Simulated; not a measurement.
C₄H₄O: geometry relaxation (part 2 of 2)

The same run, continued: C₄H₄O (molecule in a box, 9 atoms in the cell); DFT PBE, scalar-relativistic, plane waves, PAW, no spin polarisation; cutoff 420 eV, 1×1×1 k-mesh, Gaussian smearing of 0.005 eV. It belongs to a series of runs on one base structure; here: gas reference in a box.

Geometry of the input (Å; fractional positions):
```
15.1138  0.0000  0.0000
0.0000  14.6220  0.0000
0.0000  0.0000  15.0000
C  0.5100  0.5528  0.4956
C  0.4240  0.5180  0.4911
C  0.4349  0.4245  0.5086
O  0.5174  0.4062  0.5192
C  0.5641  0.4802  0.5143
H  0.5271  0.6239  0.4860
H  0.3639  0.5547  0.4795
H  0.3813  0.3761  0.5110
H  0.6361  0.4834  0.5205
```

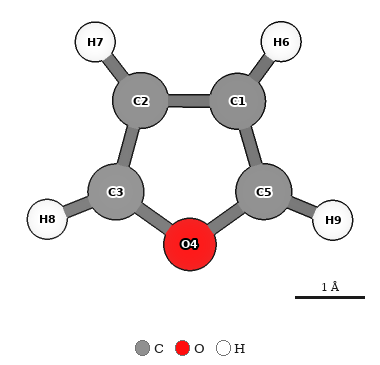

*The geometry at step 2 of the log (ball-and-stick view of the molecule without its box, seen on its broad side; atoms are numbered from 1 in the order of the input).*

The program's output, continued:
```
relax step   4: F+E_penalty+E_count = -1633.33179432 eV  Δ(F+E_penalty+E_count) = -1.785e-2 eV  max|allowed force component| = 5.642e-2 eV/Å  Δτ_max = 0.0317 Å  (5 SCF iters, dr2 threshold 1.18e-5 eV, accepted)
SCF iter   1: F=—  HF=-1633.331828 eV  |F-HF|=—  |Δ(HF+E_count)|=         —  Δρ=6.13e-5  dr2=5.52e-5  ethr=1.65e-6  ⟨swp⟩=4.0  Hψ=68  notcnv=0  defer=2
preconditioner: auto → Resta (q_TF=auto, 1.216 Å⁻¹)  ε∞=1.1  [insulator: Δε(μ)=4.759 eV  Ē_g=10.612 eV  σ=0.005 eV  W_gap=1.00  n_scr=92 (ndim 8)  ℏωp=2.9 eV  f_vac=0.941  D(μ)=0.00/eV (n_scr^D=0)  ε∞_Penn≈1.1  vacuum switching on, ρ_ref=8.2e-3 e/Å³]
SCF iter   2: F=—  HF=-1633.331854 eV  |F-HF|=—  |Δ(HF+E_count)|=   2.61e-5  Δρ=2.91e-5  dr2=1.75e-5  ethr=2.12e-7  ⟨swp⟩=3.0  Hψ=53  notcnv=0  defer=2
SCF iter   3: F=—  HF=-1633.331854 eV  |F-HF|=—  |Δ(HF+E_count)|=   4.15e-7  Δρ=1.82e-5  dr2=7.71e-6  ethr=6.71e-8  ⟨swp⟩=2.0  Hψ=40  notcnv=0  defer=2
SCF iter   4: F=—  HF=-1633.331854 eV  |F-HF|=—  |Δ(HF+E_count)|=   4.25e-7  Δρ=3.30e-6  dr2=2.12e-7  ethr=2.96e-8  ⟨swp⟩=2.0  Hψ=37  notcnv=0  defer=2
SCF iter   5: F=-1633.331854 eV  HF=-1633.331854 eV  |F-HF|=6.27e-8  |Δ(HF+E_count)|=   1.49e-7  Δρ=1.45e-6  dr2=3.55e-8  ethr=7.65e-10  ⟨swp⟩=12.0  Hψ=125  notcnv=0
SCF 5 converged in 5 iterations: F = -1633.331854 eV  dr2 = 3.55e-8
relax step   5: F+E_penalty+E_count = -1633.33185391 eV  Δ(F+E_penalty+E_count) = -5.959e-5 eV  max|allowed force component| = 1.994e-2 eV/Å  Δτ_max = 0.0025 Å  (5 SCF iters, dr2 threshold 1.99e-7 eV, accepted)
SCF iter   1: F=—  HF=-1633.331868 eV  |F-HF|=—  |Δ(HF+E_count)|=         —  Δρ=4.17e-5  dr2=3.80e-5  ethr=1.16e-6  ⟨swp⟩=4.0  Hψ=65  notcnv=0  defer=2
preconditioner: auto → Resta (q_TF=auto, 1.216 Å⁻¹)  ε∞=1.1  [insulator: Δε(μ)=4.759 eV  Ē_g=10.610 eV  σ=0.005 eV  W_gap=1.00  n_scr=92 (ndim 8)  ℏωp=2.9 eV  f_vac=0.941  D(μ)=0.00/eV (n_scr^D=0)  ε∞_Penn≈1.1  vacuum switching on, ρ_ref=8.2e-3 e/Å³]
SCF iter   2: F=—  HF=-1633.331889 eV  |F-HF|=—  |Δ(HF+E_count)|=   2.10e-5  Δρ=1.83e-5  dr2=8.30e-6  ethr=1.46e-7  ⟨swp⟩=2.0  Hψ=44  notcnv=0  defer=5
SCF iter   3: F=—  HF=-1633.331890 eV  |F-HF|=—  |Δ(HF+E_count)|=   1.60e-7  Δρ=1.03e-5  dr2=2.72e-6  ethr=3.19e-8  ⟨swp⟩=2.0  Hψ=27  notcnv=0  defer=5
SCF iter   4: F=—  HF=-1633.331890 eV  |F-HF|=—  |Δ(HF+E_count)|=   1.85e-7  Δρ=3.83e-6  dr2=2.33e-7  ethr=1.05e-8  ⟨swp⟩=3.0  Hψ=29  notcnv=0  defer=5
SCF iter   5: F=-1633.331890 eV  HF=-1633.331890 eV  |F-HF|=4.68e-8  |Δ(HF+E_count)|=   1.80e-7  Δρ=1.17e-6  dr2=2.48e-8  ethr=3.85e-10  ⟨swp⟩=13.0  Hψ=132  notcnv=0
SCF 6 converged in 5 iterations: F = -1633.331890 eV  dr2 = 2.48e-8
relax step   6: F+E_penalty+E_count = -1633.33189005 eV  Δ(F+E_penalty+E_count) = -3.614e-5 eV  max|allowed force component| = 3.583e-3 eV/Å  Δτ_max = 0.0018 Å  (5 SCF iters, accepted)
SCF converged after 5 iterations
Free energy (F): -1633.331890 eV
Harris-Foulkes:  -1633.331890 eV  (|F-HF|=4.68e-8)
Internal energy: -1633.331890 eV  (E = F + TS)
E sigma→0 (E₀):  -1633.331890 eV
Fermi energy:    -3.127667 eV
--- Per-component energies (eV) ---
  E_band       = -338.121132
  E_kinetic    = 590.265771
  E_local      = -5098.516661  (includes V_loc(G=0)·N_el)
  E_nonlocal   = 164.430185
  E_hartree    = 2222.879066
  E_xc         = -298.896793
  E_vxc        = -374.227466  (∫ρ·V_xc dr)
  E_paw        = -557.788762  (= ΣΔE_a)
  E_vpaw       = -65.826284  (= ΣTr[D̂ρ^β])
  E_aug_tail   = -0.002937  (compensation charges beyond the density's cutoff)
  E_ewald      = 1344.298242
  E_smearing   = -0.000000  (= −TS)
  E_closure    = -0.000000  (closes the sum)
  Σ components = -1633.331890   (vs F -1633.331890, Δ=0.00e0)
--- Forces (eV/Å), atoms counted from 1 ---
  atom   1  C     -0.00145776    -0.00339982     0.00048490
  atom   2  C      0.00357891    -0.00157235     0.00067819
  atom   3  C     -0.00099501     0.00145159    -0.00038689
  atom   4  O      0.00060279    -0.00225573     0.00054901
  atom   5  C     -0.00047945     0.00177328    -0.00040181
  atom   6  H     -0.00010015     0.00173296    -0.00046487
  atom   7  H     -0.00103794     0.00131819    -0.00042326
  atom   8  H      0.00026998     0.00070150    -0.00011774
  atom   9  H     -0.00042191     0.00035677     0.00006724
  max |Σ_I F_I| component: 1.06e-4 eV/Å
--- Band table (eV) ---
  k-point 0: bands = ["-27.6879", "-19.6627", "-18.2804", "-14.6173", "-13.8314", "-13.1439", "-10.8320", "-10.7118", "-9.7532", "-9.5036", "-8.7947", "-6.7345", "-5.5072", "-0.7482", "-0.2949", "0.2714", "0.3739", "0.4660", "0.5129", "0.5582", "0.6346", "0.6746"]
--- Relaxed structure (6 steps of the walk, 6 accepted, 0 SCFs on fresh bases) ---
  F+E_penalty+E_count = -1633.33189005 eV   max|allowed force component| = 3.583e-3 eV/Å
  atoms:
    - { symbol: C, position: [0.510181093290045, 0.5557050892542607, 0.49514406633614033] }
    - { symbol: C, position: [0.4225757906369181, 0.5184581974714336, 0.49167702864139745] }
    - { symbol: C, position: [0.43111348216350237, 0.4270323043391001, 0.5075152215722442] }
    - { symbol: O, position: [0.5179888915032763, 0.4047211896565203, 0.5206133360037352] }
    - { symbol: C, position: [0.5652298768770857, 0.48405413139811077, 0.5128226980075917] }
    - { symbol: H, position: [0.5295789545953209, 0.6264489382310905, 0.48572433613117444] }
    - { symbol: H, position: [0.3613716674942617, 0.5549333172932055, 0.4790612077662795] }
    - { symbol: H, position: [0.38464255060411595, 0.37078655362686064, 0.5116306588463657] }
    - { symbol: H, position: [0.6361093091354737, 0.47769996222941746, 0.5215788445950716] }
```

Trajectory as extended XYZ (Å, eV, eV/Å), 6 frames, from step=1 to step=6:
```
9
Lattice="15.1138 0.0000 0.0000 0.0000 14.6220 0.0000 0.0000 0.0000 15.0000" Properties=species:S:1:pos:R:3:forces:R:3 step=1 energy=-1632.89747
C     7.7084    8.0834    7.4337    0.2255   0.8175  -0.0583
C     6.4080    7.5746    7.3666    0.1151  -1.6236   0.4492
C     6.5726    6.2066    7.6292   -3.9137   2.7123  -1.0792
O     7.8203    5.9388    7.7879    1.7670  -3.9415   1.0470
C     8.5261    7.0221    7.7140    1.9451   3.3453  -0.5522
H     7.9660    9.1220    7.2907    0.3342   0.1242   0.0255
H     5.5000    8.1109    7.1923   -0.5153   0.1628  -0.0988
H     5.7627    5.5000    7.6644    0.3322  -0.8431   0.1550
H     9.6138    7.0685    7.8077   -0.2902  -0.7538   0.1118
9
Lattice="15.1138 0.0000 0.0000 0.0000 14.6220 0.0000 0.0000 0.0000 15.0000" Properties=species:S:1:pos:R:3:forces:R:3 step=2 energy=-1633.18459
C     7.7124    8.1038    7.4311    0.1458   0.1759  -0.0246
C     6.3996    7.5756    7.3811    0.0699  -0.9265   0.0474
C     6.5483    6.2144    7.6105   -1.9946   1.8181  -0.2969
O     7.8220    5.9323    7.8256    1.0001  -2.1388   0.2379
C     8.5418    7.0421    7.6964    0.5366   1.9707  -0.1507
H     7.9860    9.1419    7.2841    0.1642   0.0000   0.0126
H     5.4786    8.1073    7.1953   -0.1574   0.0334  -0.0458
H     5.7660    5.4674    7.6535    0.3833  -0.4316   0.1276
H     9.6230    7.0420    7.8089   -0.1481  -0.5009   0.0929
9
Lattice="15.1138 0.0000 0.0000 0.0000 14.6220 0.0000 0.0000 0.0000 15.0000" Properties=species:S:1:pos:R:3:forces:R:3 step=3 energy=-1633.31394
C     7.7121    8.1281    7.4325    0.0940  -0.2184  -0.0334
C     6.3910    7.5748    7.3613   -0.1111   0.1582   0.2501
C     6.5158    6.2440    7.6316   -0.0613  -0.1196  -0.4351
O     7.8351    5.9085    7.7796   -0.0549   0.1002   0.4047
C     8.5469    7.0750    7.6944   -0.1639   0.1771  -0.2212
H     8.0075    9.1656    7.3043   -0.0309  -0.0650  -0.0056
H     5.4580    8.1011    7.1681    0.1237  -0.0310   0.0568
H     5.7910    5.4331    7.6931    0.2307   0.0778  -0.0158
H     9.6204    6.9967    7.8218   -0.0264  -0.0787  -0.0004
9
Lattice="15.1138 0.0000 0.0000 0.0000 14.6220 0.0000 0.0000 0.0000 15.0000" Properties=species:S:1:pos:R:3:forces:R:3 step=4 energy=-1633.33179
C     7.7105    8.1259    7.4275    0.0092   0.0181  -0.0061
C     6.3866    7.5812    7.3750   -0.0209   0.0067  -0.0039
C     6.5158    6.2444    7.6124   -0.0229  -0.0055  -0.0005
O     7.8282    5.9194    7.8081    0.0203  -0.0567   0.0143
C     8.5425    7.0781    7.6919    0.0185   0.0118   0.0030
H     8.0047    9.1604    7.2867   -0.0068  -0.0042  -0.0001
H     5.4610    8.1138    7.1849    0.0091   0.0004   0.0035
H     5.8147    5.4206    7.6761    0.0017   0.0162  -0.0058
H     9.6137    6.9830    7.8240   -0.0073   0.0108  -0.0036
9
Lattice="15.1138 0.0000 0.0000 0.0000 14.6220 0.0000 0.0000 0.0000 15.0000" Properties=species:S:1:pos:R:3:forces:R:3 step=5 energy=-1633.33185
C     7.7103    8.1254    7.4274    0.0199   0.0045  -0.0016
C     6.3872    7.5810    7.3751   -0.0182  -0.0093  -0.0003
C     6.5159    6.2442    7.6125   -0.0142  -0.0136   0.0008
O     7.8287    5.9181    7.8086    0.0030  -0.0113   0.0048
C     8.5426    7.0778    7.6920    0.0174   0.0007   0.0036
H     8.0023    9.1599    7.2863    0.0070   0.0102  -0.0014
H     5.4630    8.1151    7.1852   -0.0118   0.0021   0.0005
H     5.8139    5.4212    7.6755    0.0034   0.0109  -0.0041
H     9.6139    6.9840    7.8238   -0.0067   0.0061  -0.0023
9
Lattice="15.1138 0.0000 0.0000 0.0000 14.6220 0.0000 0.0000 0.0000 15.0000" Properties=species:S:1:pos:R:3:forces:R:3 step=6 energy=-1633.33189
C     7.7108    8.1255    7.4272   -0.0015  -0.0034   0.0005
C     6.3867    7.5809    7.3752    0.0036  -0.0016   0.0007
C     6.5157    6.2441    7.6127   -0.0010   0.0015  -0.0004
O     7.8288    5.9178    7.8092    0.0006  -0.0023   0.0005
C     8.5428    7.0778    7.6923   -0.0005   0.0018  -0.0004
H     8.0039    9.1599    7.2859   -0.0001   0.0017  -0.0005
H     5.4617    8.1142    7.1859   -0.0010   0.0013  -0.0004
H     5.8134    5.4216    7.6745    0.0003   0.0007  -0.0001
H     9.6140    6.9849    7.8237   -0.0004   0.0004   0.0001
```

Results in brief:

| quantity | value |
| --- | --- |
| outcome | converged |
| electrons treated | 26 |
| free energy | −1633.3319 eV |
| Fermi energy | −3.128 eV |
| gap on the k-point mesh | 4.76 eV |
| final volume | 3314.89 Å³ |
| largest force (length of the vector) at the end | 0.004 eV/Å |
| hardware | 4 threads of AMD EPYC (Zen 5), 450 GiB of memory available, shared host |
| wall time | 15 s (CPU time 49 s) |
| peak memory | 1.6 GiB |
